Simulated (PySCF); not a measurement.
Run report: CH₇O₂PSi₂, geometry relaxation

CH₇O₂PSi₂, computed with PBE0-D3(BJ)/def2-SVP geometry optimisation, gas phase (PySCF 2.14.0).

It belongs to a series of runs on one base structure; here: H on Si replaced by COOH.

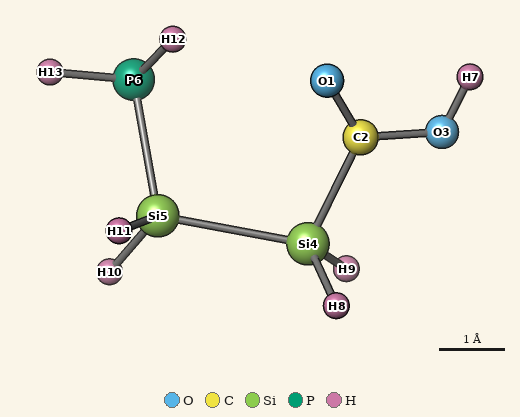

Fig. 1: The input geometry (ball-and-stick view, seen on its broad side; atoms are numbered from 1 in the order of the input).

### Summary

```csv
quantity,value
outcome,converged
total energy,−1112.112859 hartree
dipole moment,1.07 D
point group,C1
hardware,"1 CPU thread, shared host"
wall time,2 min
peak memory,0.55 GiB
```

### The input
```
{"job": {"xc": "PBE0", "basis": "def2-SVP", "d3": "d3bj", "grid": 1, "shake": 0.01, "kind": "geom"}, "charge": 0, "multiplicity": 1}
O      1.250600     0.918070     1.201110
C      1.654420     0.286320     0.272350
O      2.860480     0.481760    -0.233020
Si     0.717100    -1.104850    -0.610420
Si    -1.557710    -0.680780    -0.172590
P     -1.906490     1.546510    -0.150570
H      3.359520     1.192600     0.249480
H      1.214640    -2.337520    -0.011220
H      1.152020    -1.076240    -1.974350
H     -2.436630    -1.202290    -1.206450
H     -2.017470    -1.323130     1.088690
H     -1.160100     1.783330     0.996720
H     -3.124560     1.499340     0.539950
```

The first line tells a small driver script what to run in PySCF; the rest is the geometry in Å.

Run as:
```bash
OMP_NUM_THREADS=1 python <driver script> task.json out
```

### What the program printed
```
step   0  E = -1112.10471348  max force = 0.028559
step   1  E = -1112.11170184  max force = 0.007783
step   2  E = -1112.11225897  max force = 0.002570
step   3  E = -1112.11229169  max force = 0.003747
step   4  E = -1112.11241297  max force = 0.001823
step   5  E = -1112.11247308  max force = 0.001301
step   6  E = -1112.11258328  max force = 0.001664
step   7  E = -1112.11262088  max force = 0.001391
step   8  E = -1112.11264591  max force = 0.000537
step   9  E = -1112.11266188  max force = 0.000569
step  10  E = -1112.11268179  max force = 0.001045
step  11  E = -1112.11270339  max force = 0.001292
step  12  E = -1112.11273812  max force = 0.001144
step  13  E = -1112.11278208  max force = 0.000915
step  14  E = -1112.11280766  max force = 0.000499
step  15  E = -1112.11284767  max force = 0.000857
step  16  E = -1112.11285937  max force = 0.000450
optimisation converged
```

### Trajectory as extended XYZ (Å, eV, eV/Å), 17 frames, from step=0 to step=16
```
13
Properties=species:S:1:pos:R:3:forces:R:3 step=0 energy=-30261.91065
O     1.2506    0.9181    1.2011   -0.7115   0.5716   1.0485
C     1.6544    0.2863    0.2723    0.4537   0.1804  -0.0082
O     2.8605    0.4818   -0.2330    1.4686   0.4467  -0.3899
Si    0.7171   -1.1049   -0.6104   -0.7669   0.1801   0.6158
Si   -1.5577   -0.6808   -0.1726    0.1755   0.2539   0.5343
P    -1.9065    1.5465   -0.1506    0.1771   0.2458  -0.9940
H     3.3595    1.1926    0.2495   -0.8082  -0.6596  -0.2389
H     1.2146   -2.3375   -0.0112    0.1235  -0.6490   0.3307
H     1.1520   -1.0762   -1.9744    0.1347  -0.0158  -1.2734
H    -2.4366   -1.2023   -1.2065   -0.3549  -0.3617  -0.7012
H    -2.0175   -1.3231    1.0887    0.1683  -0.1385   0.1918
H    -1.1601    1.7833    0.9967    0.5117   0.0942   0.6610
H    -3.1246    1.4993    0.5400   -0.5716  -0.1482   0.2234
13
Properties=species:S:1:pos:R:3:forces:R:3 step=1 energy=-30262.10082
O     1.2478    0.8568    1.2812    0.0773  -0.1750  -0.2245
C     1.6954    0.2834    0.3137   -0.0201   0.0987   0.1165
O     2.9437    0.5090   -0.1245   -0.4002  -0.1906   0.1268
Si    0.7000   -1.0715   -0.6408    0.0456  -0.0036  -0.1220
Si   -1.5677   -0.6522   -0.1902    0.0029  -0.0413  -0.0370
P    -1.8944    1.5896   -0.2434   -0.0388   0.0039   0.1405
H     3.3017    1.1310    0.5277    0.3046   0.2439   0.0129
H     1.1604   -2.3663   -0.0455   -0.0355   0.0125  -0.0455
H     1.0510   -1.0513   -2.0983   -0.0295   0.0106   0.1137
H    -2.4164   -1.2540   -1.2710    0.0724  -0.0034   0.0468
H    -1.9225   -1.3191    1.1021   -0.0044   0.0535   0.0071
H    -1.1364    1.8148    0.9498   -0.0716  -0.0346  -0.0784
H    -3.1577    1.5142    0.4326    0.0973   0.0254  -0.0567
13
Properties=species:S:1:pos:R:3:forces:R:3 step=2 energy=-30262.11598
O     1.2277    0.8347    1.2997    0.1163  -0.0085  -0.0924
C     1.6891    0.2737    0.3349    0.0164   0.0123   0.0491
O     2.9315    0.4997   -0.1131   -0.1290   0.0631   0.1321
Si    0.7008   -1.0734   -0.6357    0.0419  -0.0140  -0.0345
Si   -1.5631   -0.6518   -0.1890    0.0029  -0.0070  -0.0040
P    -1.8861    1.5903   -0.2427    0.0074   0.0043   0.0106
H     3.3277    1.1654    0.4800   -0.0247  -0.0478  -0.0479
H     1.1514   -2.3763   -0.0564   -0.0207  -0.0218  -0.0265
H     1.0534   -1.0393   -2.0864   -0.0102   0.0119   0.0078
H    -2.3967   -1.2571   -1.2742    0.0133  -0.0244   0.0040
H    -1.9294   -1.3099    1.1035   -0.0025   0.0333   0.0148
H    -1.1473    1.8038    0.9589   -0.0112  -0.0065   0.0000
H    -3.1541    1.5246    0.4141    0.0003   0.0052  -0.0132
13
Properties=species:S:1:pos:R:3:forces:R:3 step=3 energy=-30262.11687
O     1.2431    0.8261    1.3115   -0.1927  -0.0238   0.0685
C     1.6889    0.2642    0.3421    0.1793   0.1490   0.1061
O     2.9253    0.5079   -0.1036    0.0747  -0.0702  -0.1684
Si    0.7010   -1.0774   -0.6384    0.0298  -0.0087   0.0225
Si   -1.5597   -0.6531   -0.1849   -0.0073   0.0065   0.0036
P    -1.8806    1.5892   -0.2493    0.0227   0.0047  -0.0306
H     3.3201    1.1801    0.4821   -0.0873  -0.0588  -0.0004
H     1.1451   -2.3895   -0.0759   -0.0081  -0.0144  -0.0172
H     1.0461   -1.0317   -2.0890    0.0032   0.0244  -0.0140
H    -2.3887   -1.2674   -1.2675   -0.0054  -0.0243  -0.0021
H    -1.9290   -1.2978    1.1132    0.0045   0.0200   0.0112
H    -1.1529    1.8026    0.9577    0.0075   0.0002   0.0217
H    -3.1537    1.5313    0.3955   -0.0210  -0.0045  -0.0009
13
Properties=species:S:1:pos:R:3:forces:R:3 step=4 energy=-30262.12017
O     1.2339    0.8102    1.3268   -0.0447   0.0382   0.0823
C     1.6881    0.2607    0.3548   -0.0431  -0.0454  -0.0448
O     2.9156    0.5095   -0.1054    0.0937  -0.0087  -0.0794
Si    0.7054   -1.0764   -0.6380   -0.0058  -0.0205   0.0420
Si   -1.5539   -0.6535   -0.1798   -0.0086   0.0008  -0.0040
P    -1.8738    1.5887   -0.2573    0.0232   0.0046  -0.0406
H     3.3117    1.1799    0.4786    0.0037   0.0228   0.0412
H     1.1462   -2.3972   -0.0933   -0.0004  -0.0088  -0.0128
H     1.0456   -1.0146   -2.0888    0.0078   0.0251  -0.0204
H    -2.3789   -1.2788   -1.2594   -0.0178  -0.0155   0.0037
H    -1.9248   -1.2848    1.1244    0.0074   0.0113   0.0075
H    -1.1571    1.8046    0.9558    0.0050   0.0026   0.0225
H    -3.1532    1.5361    0.3751   -0.0203  -0.0064   0.0026
13
Properties=species:S:1:pos:R:3:forces:R:3 step=5 energy=-30262.12180
O     1.2337    0.7934    1.3422    0.0116   0.0216   0.0213
C     1.6883    0.2566    0.3625   -0.0669  -0.0634  -0.0361
O     2.9132    0.5150   -0.1019    0.0519   0.0190  -0.0052
Si    0.7071   -1.0751   -0.6404   -0.0149  -0.0095   0.0265
Si   -1.5518   -0.6555   -0.1742   -0.0037  -0.0054  -0.0127
P    -1.8711    1.5861   -0.2720    0.0134   0.0026  -0.0204
H     3.3084    1.1784    0.4913    0.0110   0.0165   0.0177
H     1.1497   -2.4028   -0.1137    0.0042  -0.0008  -0.0100
H     1.0416   -0.9943   -2.0925    0.0047   0.0202  -0.0041
H    -2.3806   -1.2930   -1.2447   -0.0117  -0.0068   0.0124
H    -1.9175   -1.2720    1.1384    0.0091   0.0082   0.0050
H    -1.1612    1.8104    0.9448   -0.0045   0.0002   0.0076
H    -3.1549    1.5373    0.3537   -0.0042  -0.0025  -0.0020
13
Properties=species:S:1:pos:R:3:forces:R:3 step=6 energy=-30262.12480
O     1.2301    0.7343    1.3902    0.0596  -0.0013  -0.0507
C     1.6854    0.2376    0.3888   -0.0507  -0.0514  -0.0203
O     2.9023    0.5332   -0.0793   -0.0159   0.0266   0.0856
Si    0.7112   -1.0712   -0.6513   -0.0296   0.0096  -0.0020
Si   -1.5428   -0.6633   -0.1556    0.0018  -0.0116  -0.0212
P    -1.8609    1.5746   -0.3251   -0.0061  -0.0030   0.0114
H     3.2900    1.1795    0.5383    0.0164   0.0067  -0.0153
H     1.1634   -2.4183   -0.1862    0.0147   0.0089  -0.0006
H     1.0279   -0.9242   -2.1036    0.0014   0.0058   0.0166
H    -2.3873   -1.3416   -1.1892   -0.0047   0.0086   0.0183
H    -1.8856   -1.2278    1.1859    0.0115  -0.0023   0.0003
H    -1.1729    1.8298    0.9000   -0.0132  -0.0005  -0.0157
H    -3.1557    1.5418    0.2808    0.0147   0.0039  -0.0065
13
Properties=species:S:1:pos:R:3:forces:R:3 step=7 energy=-30262.12582
O     1.2269    0.7051    1.4114    0.0373  -0.0023  -0.0497
C     1.6839    0.2270    0.4018   -0.0058  -0.0171  -0.0001
O     2.9007    0.5375   -0.0586   -0.0368   0.0065   0.0716
Si    0.7128   -1.0663   -0.6596   -0.0224   0.0134  -0.0109
Si   -1.5384   -0.6676   -0.1467    0.0034  -0.0076  -0.0138
P    -1.8625    1.5662   -0.3571   -0.0103  -0.0056   0.0140
H     3.2830    1.1759    0.5706    0.0090  -0.0010  -0.0168
H     1.1744   -2.4201   -0.2250    0.0124   0.0060   0.0006
H     1.0219   -0.8848   -2.1096    0.0007  -0.0007   0.0143
H    -2.3946   -1.3681   -1.1551   -0.0009   0.0082   0.0111
H    -1.8615   -1.2053    1.2104    0.0091  -0.0040  -0.0004
H    -1.1820    1.8440    0.8672   -0.0079   0.0005  -0.0148
H    -3.1597    1.5410    0.2439    0.0123   0.0037  -0.0050
13
Properties=species:S:1:pos:R:3:forces:R:3 step=8 energy=-30262.12651
O     1.2195    0.6917    1.4209   -0.0045   0.0054  -0.0190
C     1.6821    0.2211    0.4106    0.0276   0.0142   0.0135
O     2.9042    0.5332   -0.0341   -0.0263  -0.0148   0.0211
Si    0.7139   -1.0592   -0.6682   -0.0048   0.0057  -0.0103
Si   -1.5350   -0.6711   -0.1419    0.0019   0.0011   0.0008
P    -1.8718    1.5577   -0.3836   -0.0088  -0.0050   0.0053
H     3.2820    1.1661    0.6029   -0.0007  -0.0047  -0.0066
H     1.1856   -2.4153   -0.2526    0.0050  -0.0008  -0.0025
H     1.0209   -0.8546   -2.1151    0.0006  -0.0017   0.0044
H    -2.4020   -1.3891   -1.1277    0.0021   0.0016  -0.0001
H    -1.8365   -1.1905    1.2271    0.0037  -0.0028   0.0003
H    -1.1911    1.8582    0.8348    0.0010   0.0007  -0.0058
H    -3.1669    1.5362    0.2205    0.0032   0.0011  -0.0012
13
Properties=species:S:1:pos:R:3:forces:R:3 step=9 energy=-30262.12694
O     1.2078    0.6981    1.4175   -0.0290   0.0132   0.0050
C     1.6797    0.2219    0.4144    0.0293   0.0245   0.0176
O     2.9105    0.5228   -0.0119   -0.0012  -0.0234  -0.0179
Si    0.7154   -1.0523   -0.6746    0.0101  -0.0054  -0.0034
Si   -1.5327   -0.6735   -0.1414   -0.0003   0.0076   0.0113
P    -1.8840    1.5512   -0.3993   -0.0052  -0.0022  -0.0034
H     3.2853    1.1540    0.6285   -0.0066  -0.0036   0.0031
H     1.1936   -2.4082   -0.2656   -0.0012  -0.0051  -0.0063
H     1.0250   -0.8386   -2.1192   -0.0004   0.0016  -0.0032
H    -2.4057   -1.4024   -1.1131    0.0038  -0.0052  -0.0071
H    -1.8175   -1.1849    1.2342   -0.0015  -0.0007   0.0007
H    -1.1978    1.8676    0.8114    0.0062   0.0001   0.0014
H    -3.1749    1.5288    0.2129   -0.0040  -0.0013   0.0020
13
Properties=species:S:1:pos:R:3:forces:R:3 step=10 energy=-30262.12748
O     1.1835    0.7281    1.4000   -0.0441   0.0214   0.0256
C     1.6753    0.2296    0.4177    0.0095   0.0250   0.0168
O     2.9237    0.4999    0.0265    0.0393  -0.0282  -0.0537
Si    0.7194   -1.0409   -0.6834    0.0254  -0.0216   0.0114
Si   -1.5290   -0.6773   -0.1429   -0.0026   0.0132   0.0190
P    -1.9072    1.5404   -0.4196   -0.0008   0.0033  -0.0126
H     3.2932    1.1315    0.6692   -0.0117   0.0009   0.0126
H     1.2052   -2.3958   -0.2792   -0.0071  -0.0079  -0.0112
H     1.0364   -0.8192   -2.1246   -0.0038   0.0088  -0.0106
H    -2.4065   -1.4228   -1.0971    0.0059  -0.0128  -0.0122
H    -1.7902   -1.1806    1.2404   -0.0087   0.0025   0.0008
H    -1.2090    1.8790    0.7776    0.0097  -0.0006   0.0085
H    -3.1898    1.5124    0.2089   -0.0108  -0.0041   0.0055
13
Properties=species:S:1:pos:R:3:forces:R:3 step=11 energy=-30262.12807
O     1.1568    0.7783    1.3703   -0.0333   0.0211   0.0298
C     1.6722    0.2427    0.4202   -0.0237   0.0132   0.0093
O     2.9422    0.4666    0.0738    0.0664  -0.0269  -0.0595
Si    0.7256   -1.0270   -0.6909    0.0295  -0.0305   0.0281
Si   -1.5244   -0.6812   -0.1446   -0.0012   0.0137   0.0157
P    -1.9381    1.5272   -0.4405    0.0016   0.0082  -0.0161
H     3.3056    1.1021    0.7159   -0.0110   0.0065   0.0154
H     1.2174   -2.3820   -0.2933   -0.0086  -0.0064  -0.0141
H     1.0505   -0.7964   -2.1288   -0.0094   0.0162  -0.0138
H    -2.4007   -1.4484   -1.0825    0.0065  -0.0153  -0.0122
H    -1.7631   -1.1760    1.2460   -0.0140   0.0053   0.0004
H    -1.2277    1.8899    0.7421    0.0090   0.0000   0.0106
H    -3.2115    1.4885    0.2059   -0.0119  -0.0051   0.0064
13
Properties=species:S:1:pos:R:3:forces:R:3 step=12 energy=-30262.12901
O     1.1443    0.8187    1.3501   -0.0077   0.0166   0.0181
C     1.6747    0.2510    0.4270   -0.0464  -0.0095  -0.0024
O     2.9609    0.4316    0.1168    0.0588  -0.0112  -0.0341
Si    0.7317   -1.0131   -0.6950    0.0181  -0.0252   0.0357
Si   -1.5195   -0.6828   -0.1417    0.0035   0.0064   0.0029
P    -1.9674    1.5149   -0.4648    0.0009   0.0069  -0.0128
H     3.3213    1.0700    0.7578   -0.0027   0.0066   0.0109
H     1.2265   -2.3730   -0.3182   -0.0038  -0.0021  -0.0123
H     1.0561   -0.7616   -2.1298   -0.0128   0.0179  -0.0104
H    -2.3891   -1.4766   -1.0642    0.0050  -0.0095  -0.0075
H    -1.7430   -1.1621    1.2570   -0.0142   0.0050  -0.0010
H    -1.2549    1.9026    0.7088    0.0061   0.0014   0.0075
H    -3.2367    1.4648    0.1897   -0.0049  -0.0033   0.0054
13
Properties=species:S:1:pos:R:3:forces:R:3 step=13 energy=-30262.13021
O     1.1422    0.8572    1.3370    0.0247  -0.0006  -0.0140
C     1.6818    0.2548    0.4414   -0.0471  -0.0219  -0.0073
O     2.9827    0.3870    0.1657    0.0188   0.0122   0.0107
Si    0.7378   -0.9966   -0.6955   -0.0022  -0.0080   0.0301
Si   -1.5142   -0.6833   -0.1350    0.0069  -0.0076  -0.0110
P    -1.9986    1.5005   -0.4989   -0.0015   0.0005  -0.0020
H     3.3433    1.0272    0.8053    0.0075   0.0011   0.0007
H     1.2354   -2.3660   -0.3599    0.0063   0.0039  -0.0059
H     1.0523   -0.7052   -2.1259   -0.0116   0.0119  -0.0003
H    -2.3708   -1.5119   -1.0400    0.0013   0.0041   0.0002
H    -1.7286   -1.1368    1.2736   -0.0102   0.0016  -0.0029
H    -1.2917    1.9194    0.6682    0.0005   0.0008  -0.0017
H    -3.2668    1.4382    0.1576    0.0065   0.0020   0.0034
13
Properties=species:S:1:pos:R:3:forces:R:3 step=14 energy=-30262.13091
O     1.1430    0.8855    1.3253    0.0233  -0.0084  -0.0206
C     1.6854    0.2571    0.4495   -0.0115  -0.0100  -0.0033
O     2.9949    0.3575    0.1961   -0.0146   0.0134   0.0256
Si    0.7398   -0.9884   -0.6923   -0.0078   0.0012   0.0144
Si   -1.5134   -0.6844   -0.1334    0.0046  -0.0125  -0.0099
P    -2.0132    1.4926   -0.5173   -0.0020  -0.0019   0.0036
H     3.3566    1.0001    0.8328    0.0056  -0.0039  -0.0061
H     1.2417   -2.3619   -0.3815    0.0091   0.0053  -0.0027
H     1.0464   -0.6719   -2.1196   -0.0079   0.0046   0.0039
H    -2.3612   -1.5284   -1.0329    0.0001   0.0087   0.0023
H    -1.7296   -1.1261    1.2787   -0.0068  -0.0002  -0.0023
H    -1.3064    1.9267    0.6446   -0.0008  -0.0009  -0.0063
H    -3.2792    1.4259    0.1436    0.0085   0.0047   0.0013
13
Properties=species:S:1:pos:R:3:forces:R:3 step=15 energy=-30262.13200
O     1.1405    0.9489    1.2922    0.0016  -0.0054  -0.0219
C     1.6887    0.2646    0.4636    0.0438   0.0005   0.0074
O     3.0123    0.2972    0.2658   -0.0441   0.0062   0.0235
Si    0.7436   -0.9721   -0.6877   -0.0093   0.0129  -0.0060
Si   -1.5126   -0.6888   -0.1333   -0.0031  -0.0150  -0.0011
P    -2.0406    1.4746   -0.5537   -0.0007  -0.0048   0.0057
H     3.3756    0.9464    0.8949    0.0012  -0.0059  -0.0071
H     1.2588   -2.3492   -0.4198    0.0083   0.0045   0.0011
H     1.0376   -0.6111   -2.1076   -0.0015  -0.0049   0.0049
H    -2.3459   -1.5591   -1.0212   -0.0013   0.0091   0.0019
H    -1.7300   -1.1100    1.2850   -0.0013  -0.0017  -0.0011
H    -1.3254    1.9380    0.5917    0.0005  -0.0015  -0.0074
H    -3.2975    1.4050    0.1237    0.0059   0.0062  -0.0001
13
Properties=species:S:1:pos:R:3:forces:R:3 step=16 energy=-30262.13231
O     1.1331    0.9526    1.2869   -0.0061   0.0087   0.0004
C     1.6850    0.2653    0.4634    0.0231  -0.0044  -0.0090
O     3.0087    0.2973    0.2713   -0.0149  -0.0026   0.0116
Si    0.7432   -0.9734   -0.6884   -0.0058   0.0031   0.0003
Si   -1.5132   -0.6912   -0.1347   -0.0034  -0.0071   0.0029
P    -2.0358    1.4735   -0.5544   -0.0015  -0.0012   0.0003
H     3.3702    0.9484    0.8991    0.0012  -0.0006  -0.0006
H     1.2612   -2.3488   -0.4182    0.0064   0.0014   0.0000
H     1.0386   -0.6138   -2.1080   -0.0012  -0.0017  -0.0004
H    -2.3492   -1.5587   -1.0223   -0.0010   0.0037  -0.0014
H    -1.7304   -1.1120    1.2837   -0.0010  -0.0029  -0.0009
H    -1.3156    1.9350    0.5882    0.0031   0.0001  -0.0040
H    -3.2908    1.4101    0.1268    0.0010   0.0034   0.0008
```

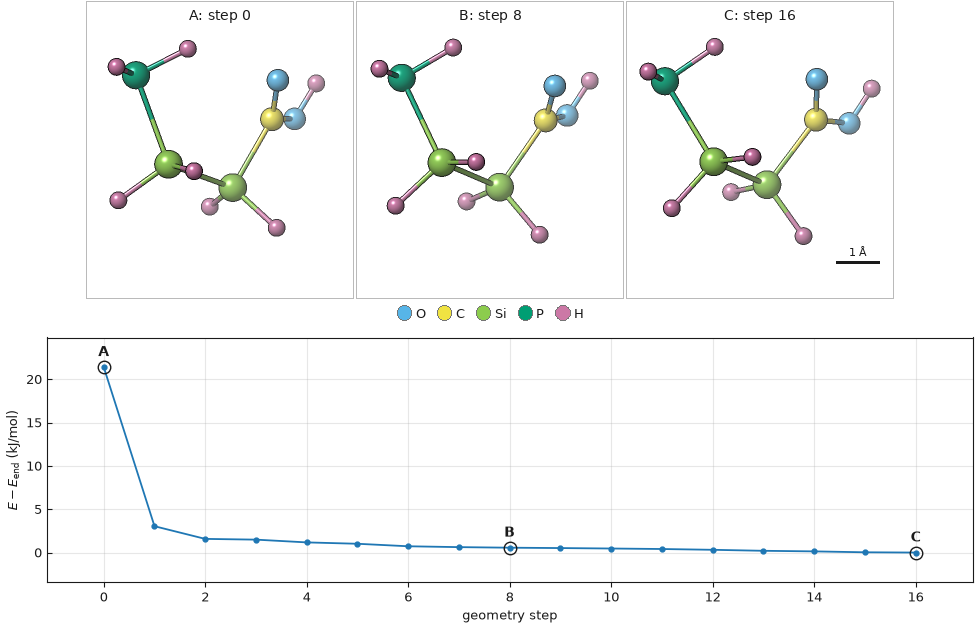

Fig. 2: Frames of the relaxation (ball-and-stick view, seen at a tilt) above the curves, on which the letters mark them (steps are counted from 0).

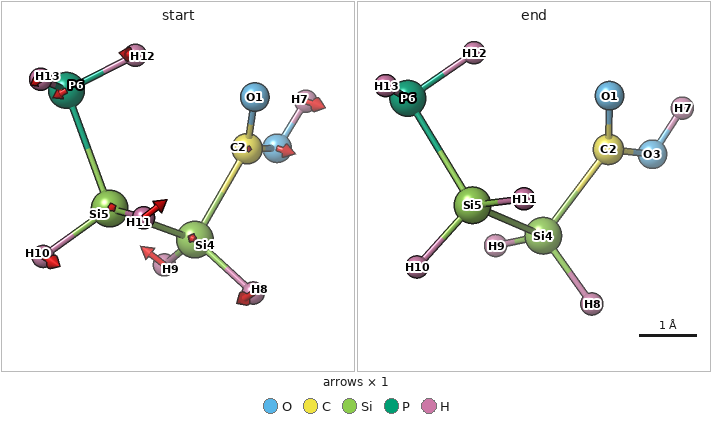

Fig. 3: Before (left) and after (right) the relaxation, at one scale (ball-and-stick view, seen at a tilt). The red arrows give the displacements, at true length. The atom that moves furthest after the best rigid fit is H9 (0.56 Å). Largest moves by element: H 0.56 Å, O 0.38 Å, P 0.30 Å, Si 0.18 Å, C 0.09 Å. Among the contacts that change: Si4–H9 1.432 → 1.494 Å, Si5–H10 1.454 → 1.496 Å, C2–Si4 1.896 → 1.936 Å, P6–H12 1.389 → 1.427 Å. Among the angles that change: C2–O3–H7 112.2° → 106.9°, Si5–Si4–H9 117.8° → 112.7°, Si4–Si5–H10 112.8° → 109.2°. The energy falls by 21.4 kJ/mol in 16 geometry steps. The largest force component goes from 1.5 to 0.023 eV/Å. (Atoms are counted from 1 in the order of the input.)

Hardware: one thread of Arm Neoverse V1. The machine was shared with other jobs.
